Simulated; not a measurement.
Single-point calculation of HgC2O2

HgC2O2 (I4/mmm, 5 atoms in the cell), computed with DFT with r2SCAN, PAW plane waves, no spin polarisation.

The structure is a generated one, with these elements put on the sites of a known structure type; it need not be a known phase. Figures and captions count atoms from 1; the log counts them from 0 in places.

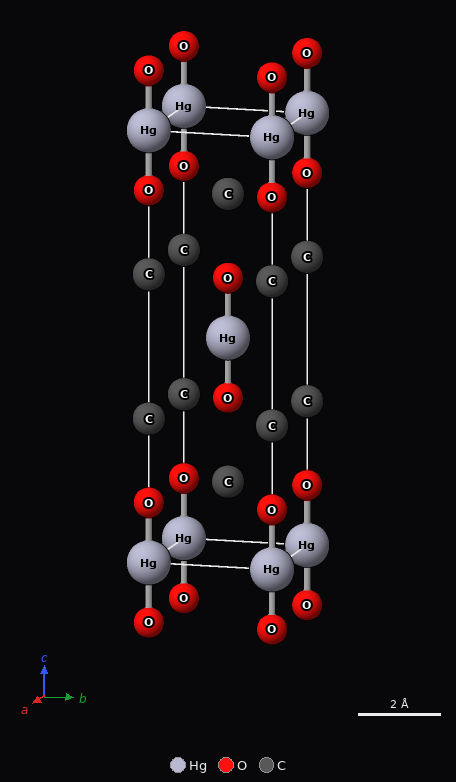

Figure 1. The structure (ball-and-stick view of the cell 2 times as large as that of the calculation, set on its symmetry axes, seen slightly off an axis).

Input file:
```yaml
crystal:
  lattice:
    - [0.0, 3.13676, 0.0]
    - [3.13676, 0.0, 0.0]
    - [1.56838, 1.56838, -5.395545]
  atoms:
    - { symbol: Hg, position: [0.0, 0.0, 0.0] }
    - { symbol: O, position: [0.1387, 0.1387, 0.7226] }
    - { symbol: O, position: [0.8613, 0.8613, 0.2774] }
    - { symbol: C, position: [0.333, 0.333, 0.334] }
    - { symbol: C, position: [0.667, 0.667, 0.666] }
  symmetry: { tolerance: 0.0003 }
kpoints:
  mp_grid: { grid: [11, 11, 11], shift: [0, 0, 0] }
  band_path:
    path:
      - [0.0, 0.0, 0.0]
      - [0.5, 0.5, 0.5]
      - [0.5, 0.5, 0.25]
      - [0.0, 0.5, 0.0]
      - [0.0, 0.0, 0.0]
      - [0.0, 0.0, -0.5]
      - [0.0, 0.45775241, -0.2711238]
      - [0.0, 0.54224759, 0.2711238]
      - [0.0, 0.0, 0.0]
      - [0.5, 0.5, 0.5]
      - [0.45775241, 0.54224759, 0.5]
    npoints: 14
magnetization:
  spin_polarized: false
scf:
  occupations: { method: fermi_dirac }
  lower_state_search: "off"
  max_iter: 200
hamiltonian:
  pseudopotentials: { kind: paw }
  xc: r2scan
basis:
  ecutwfc: 500
  fft_grid_basis: typed
output:
  forces: true
  stress: true
  eigenvalues: true
  bader: true
  populations: true
  elf: true
  write_potential: true
  volumetric_format: npy
  dos:
    e_range: [-12, 8]
    de: 0.05
    projected: { site_lists: { C: [C], Hg: [Hg], O: [O] } }
  write_density: true
checkpoint:
  read: saved_state
```

Hardware: 1 thread of AMD EPYC (Zen 3), 128 GiB of memory available, shared host.

Command:
```bash
dft run input.yaml --threads 1 --pin off --max-ram 2560MiB --backend cpu --events-out ev --progress --plain --runs-dir out
```

The program's output:
```
Engine: dft, x86_64-unknown-linux-gnu
Pseudopotentials: kind: paw
Pseudopotential: Hg, paw, valence charge 20, recommended cutoff 500 eV (meta_gga), Hg.paw
Pseudopotential: O, paw, valence charge 6, recommended cutoff 500 eV (meta_gga), O.paw
Pseudopotential: C, paw, valence charge 4, recommended cutoff 500 eV (meta_gga), C.paw
Functional definition: r2SCAN
  parameter k0 = 0.174
  parameter k1 = 0.065
  parameter a1 = 4.9479
  exchange = r2scan_x(k0 = k0, k1 = k1, a1 = a1)
  correlation = r2scan_c
Crystal: 5 atoms, lattice volume = 53.088 Å³
Basis set: ecut = 500 eV, 1371 PW (Γ), exchange–correlation on 96×96×180 points (64 copies of the dense FFT grid, shifted against one another)
Bands: 25, of which v1, the nominal top of the filled ones, is band 20 counted from 1 (19 counted from 0)
Symmetry: 16 space group operations
Space group: I4/mmm (ITA 139), of the structure as read, at distance tolerance 1.1e-3 Å
k-points: 126 of 1331
Non-local potential: Hg, projectors of the file, l = 0: 3, l = 1: 2, l = 2: 2, l = 3: 1
Non-local potential: O, projectors of the file, l = 0: 2, l = 1: 2, l = 2: 1
Non-local potential: C, projectors of the file, l = 0: 2, l = 1: 2, l = 2: 1
PAW form: soft (Blöchl's): semilocal exchange-correlation on the pseudo side does not see the compensation charge
PAW frozen core: Hg, regenerated for the run's functional (the file was generated under x = pbe(κ = 0.804, μ = 0.2195149727645171), c = pbe(β = 0.06672455060314922))
PAW frozen core: O, regenerated for the run's functional (the file was generated under x = pbe(κ = 0.804, μ = 0.2195149727645171), c = pbe(β = 0.06672455060314922))
PAW frozen core: C, regenerated for the run's functional (the file was generated under x = pbe(κ = 0.804, μ = 0.2195149727645171), c = pbe(β = 0.06672455060314922))
PAW one-centre angular grid: Hg, 590 points (default); XC on 160 Gauss nodes
PAW one-centre angular grid: O, 302 points (default); XC on 160 Gauss nodes
PAW one-centre angular grid: C, 302 points (default); XC on 239 of its mesh's 2573 points in the sphere
Initial density: read from a saved state, or passed on in memory by an earlier SCF of this step, an earlier step, the calling program or the single point that the run made first
Initial wavefunctions: pseudopotential atomic-orbital guess
Functional: x = r2scan, c = r2scan; τ floored in thin density (d = 2e-4 eV/Å³)
iter 1 solved again at ethr=6.06e-6 eV; its pass at ethr=3.10e-3 eV (dr2=2.42e-3 eV) is discarded
SCF iter   1: F=-15437.864690 eV  HF=-15437.854389 eV  |F-HF|=1.03e-2  |Δ(HF+E_count)|=         —  Δρ=3.95e-3  dr2=1.77e-3  dr2_τ=3.32e-3  ethr=6.06e-6  ⟨swp⟩=2.2  Hψ=20256  notcnv=0
preconditioner: auto → Kerker (q_TF=auto, 2.603 Å⁻¹)  [metal: Δε(μ)=0.008 eV  Ē_g=10.856 eV  σ=0.100 eV  W_gap=0.02  n_scr=12 (ndim 8)  ℏωp=28.8 eV  f_vac=0.000  D(μ)=3.41/eV (n_scr^D=32)]
SCF iter   2: F=-15437.865888 eV  HF=-15437.864191 eV  |F-HF|=1.70e-3  |Δ(HF+E_count)|=   9.80e-3  Δρ=2.05e-3  dr2=3.52e-4  dr2_τ=4.35e-4  ethr=4.43e-6  ⟨swp⟩=2.0  Hψ=5451  notcnv=0
SCF iter   3: F=-15437.865940 eV  HF=-15437.865843 eV  |F-HF|=9.77e-5  |Δ(HF+E_count)|=   1.65e-3  Δρ=7.57e-4  dr2=1.46e-4  dr2_τ=5.69e-5  ethr=8.81e-7  ⟨swp⟩=2.0  Hψ=5679  notcnv=0
SCF iter   4: F=-15437.866023 eV  HF=-15437.866025 eV  |F-HF|=1.45e-6  |Δ(HF+E_count)|=   1.82e-4  Δρ=1.56e-4  dr2=1.28e-5  dr2_τ=1.23e-6  ethr=3.65e-7  ⟨swp⟩=2.8  Hψ=5705  notcnv=0
SCF iter   5: F=-15437.866028 eV  HF=-15437.866028 eV  |F-HF|=2.35e-7  |Δ(HF+E_count)|=   3.02e-6  Δρ=6.13e-5  dr2=2.23e-6  dr2_τ=2.11e-7  ethr=3.21e-8  ⟨swp⟩=2.6  Hψ=4639  notcnv=0
SCF iter   6: F=-15437.866029 eV  HF=-15437.866029 eV  |F-HF|=3.56e-8  |Δ(HF+E_count)|=   1.02e-6  Δρ=1.11e-5  dr2=4.74e-8  dr2_τ=5.70e-9  ethr=2.50e-10  ⟨swp⟩=6.6  Hψ=21344  notcnv=0
SCF 1 converged in 6 iterations: F = -15437.866029 eV  dr2 = 4.74e-8
  greatest PAW one-centre occupation: 1.002 electrons in one spin orbital (limit 2), on the Hg atom at site 0 (counted from 0), in its partial waves of l = 1
NSCF: frozen V_eff on 141 k-points
SCF converged after 6 iterations
Free energy (F): -15437.866029 eV
Harris-Foulkes:  -15437.866029 eV  (|F-HF|=3.56e-8)
Internal energy: -15437.757046 eV  (E = F + TS)
E sigma→0 (E₀):  -15437.811537 eV
Entropy (-TS):   -0.108983 eV (-21.797 meV/atom)
Fermi energy:    12.051896 eV
--- Per-component energies (eV) ---
  E_band       = -477.274537
  E_kinetic    = 1133.837441
  E_local      = -4251.346836  (includes V_loc(G=0)·N_el)
  E_nonlocal   = 231.617652
  E_hartree    = 1770.729196
  E_xc         = -446.642604
  E_vxc        = -628.056311  (∫ρ·V_xc dr)
  E_paw        = -10491.697246  (= ΣΔE_a)
  E_vpaw       = -545.253237  (= ΣTr[D̂ρ^β])
  E_aug_tail   = 0.002459  (compensation charges beyond the density's cutoff)
  E_vtau       = 40.466220  (kinetic-family band-sum trace: ∫τ·v_τ [+ j·A + Jᵃ·Aᵃ] dr)
  E_ewald      = -3383.994749
  E_core_change = -0.262357  (= ΣΔE_core)
  E_smearing   = -0.108983  (= −TS)
  E_closure    = -0.000000  (closes the sum)
  Σ components = -15437.866029   (vs F -15437.866029, Δ=0.00e0)
--- Forces (eV/Å), atoms counted from 1 ---
  atom   1  Hg     0.00000000     0.00000000     0.00000000
  atom   2  O      0.00000000     0.00000000    36.68458355
  atom   3  O      0.00000000    -0.00000000   -36.68458355
  atom   4  C      0.00000000     0.00000000    -0.27851198
  atom   5  C      0.00000000     0.00000000     0.27851198
  max |Σ_I F_I| component: 2.84e-29 eV/Å
--- Stress (GPa, compression-positive) ---
       10.715647       0.000000       0.000000
        0.000000      10.715647       0.000000
        0.000000       0.000000     332.812526
  P = ⅓ Tr σ = 118.0813 GPa (1180.813 kbar)
--- Band table (eV; the first three rows and the last of 126) ---
  k-point 0: bands = ["-108.0797", "-57.4033", "-55.5559", "-55.5559", "-14.3524", "-9.6892", "-2.8111", "-0.6405", "-0.6405", "1.7461", "2.5775", "2.9173", "3.2516", "4.7751", "5.8029", "5.8029", "6.9584", "9.0561", "9.0561", "12.8578", "13.2976", "14.0494", "14.0494", "14.4210", "14.4210"]
  k-point 1: bands = ["-108.0797", "-57.4032", "-55.5559", "-55.5559", "-14.3432", "-9.7281", "-2.7073", "-0.6360", "-0.6360", "1.7460", "2.2803", "3.2516", "3.2781", "4.5010", "5.7494", "5.7494", "7.1290", "9.1442", "9.1442", "12.5567", "13.5303", "14.0246", "14.0246", "14.4135", "14.4135"]
  k-point 2: bands = ["-108.0796", "-57.4033", "-55.5559", "-55.5559", "-14.3181", "-9.8306", "-2.4135", "-0.6237", "-0.6237", "1.7458", "1.9120", "3.2517", "3.8227", "3.9090", "5.6158", "5.6158", "7.3837", "9.3753", "9.3753", "12.2023", "13.7349", "13.9464", "13.9464", "14.4002", "14.4002"]
  k-point 125: bands = ["-108.0783", "-57.3994", "-55.5803", "-55.5802", "-14.0339", "-9.3303", "-1.3693", "-1.2756", "-0.2974", "1.2217", "2.0756", "3.1562", "3.5885", "4.1510", "4.1731", "6.8024", "7.2991", "8.9667", "9.0306", "12.4682", "13.0849", "13.2014", "14.0084", "14.4935", "14.6117"]
--- Löwdin populations: 5 sites ---
  site symbol       q [e]
     0     Hg     18.3620
     1      O      6.5563
     2      O      6.5563
     3      C      4.1160
     4      C      4.1160
  spilling = 0.007336 (of n_electrons = 40.000000)
--- Bader charges: 5 sites ---
  site symbol  charge [e]  shift [e]
     0     Hg      1.1900     0.0308
     1      O     -0.7681     0.0154
     2      O     -0.7681     0.0154
     3      C      0.1731     0.0000
     4      C      0.1731     0.0000
  estimated error of the sums over rays = 2.2e-4 e
```

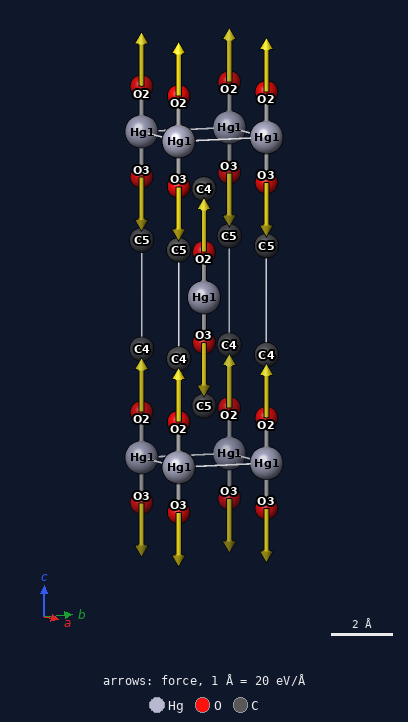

Figure 2. Forces on the atoms as yellow arrows (ball-and-stick view of the cell 2 times as large as that of the calculation, set on its symmetry axes, seen slightly off an axis; atoms are numbered from 1 in the order of the input); the smallest are left out. The largest act on O2, O3 (36.68 eV/Å). The geometry is not a stationary point of this energy.

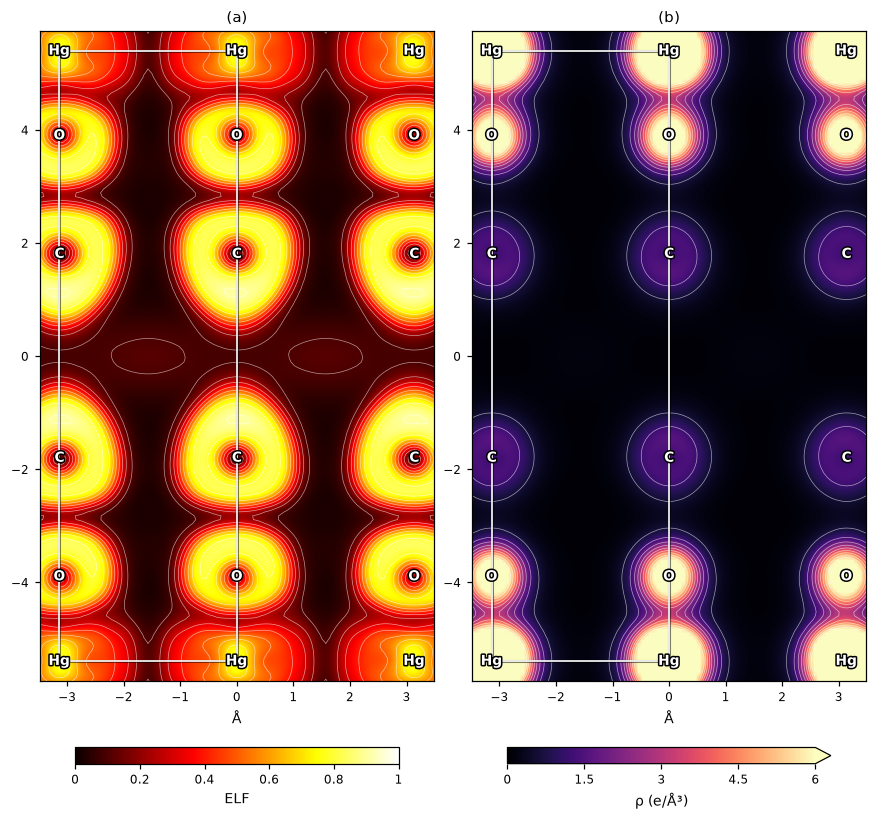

Figure 3. (a) electron localisation function; (b) valence electron density on the (010) plane of the conventional cell. The section cuts through Hg, O and C sites. Hg–O (1.50 Å): ρ at the midpoint is about 3.5 e/Å³; the ELF is about 0.30 at the midpoint (a polar contact without a shared pair, in a metal). Away from the nuclei the density in this plane falls to 0.05 e/Å³ at its lowest. The strong features right at Hg lie inside the PAW spheres (semicore, d or f shells) and say nothing about bonding. Core electrons are frozen (PAW), so the fields are smoothed inside the atomic spheres.

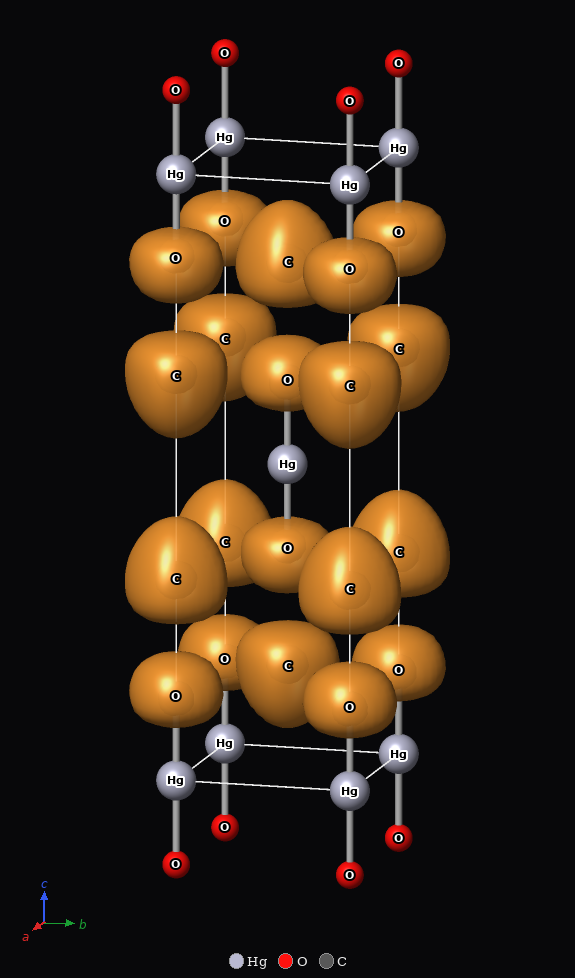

Figure 4. Isosurface of the electron localisation function at 0.65 (orange), seen slightly off an axis. Only the valence region is drawn (cores and ρ < 0.01 e/Å³ removed). Sticks mark near contacts. The outline is the cell set on symmetry axes. Values along the shortest contacts: Hg–O (1.50 Å): the ELF is about 0.30 at the midpoint (a polar contact without a shared pair, in a metal).

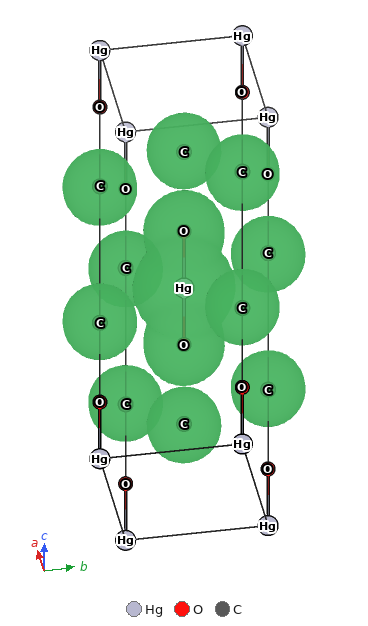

Figure 5. Isosurface of the valence electron density at 0.5 e/Å³ (green), seen at an oblique angle. Sticks mark near contacts. The outline is the cell set on symmetry axes. At this value the density breaks into separate islands; it holds about 80 % of the electrons treated as valence (semicore included). It is pinched off along the C–O (2.10 Å) contacts. On the grid the lowest density along these lines, outside the cores, is 3.2 e/Å³ (Hg–O, 1.50 Å) and 0.39 e/Å³ (C–O, 2.10 Å).

Results in brief:

| quantity | value |
| --- | --- |
| outcome | converged |
| space group (tolerance 0.01 Å) | I4/mmm (139) |
| electrons treated | 40 |
| free energy | −15437.8660 eV |
| Fermi energy | 12.052 eV |
| pressure | 118.08 GPa |
| largest force (length of the vector) | 36.685 eV/Å |
| wall time | 86 s |
| peak memory | 0.58 GiB |

Remarks:

Spin–orbit coupling is left out, which matters for Hg.
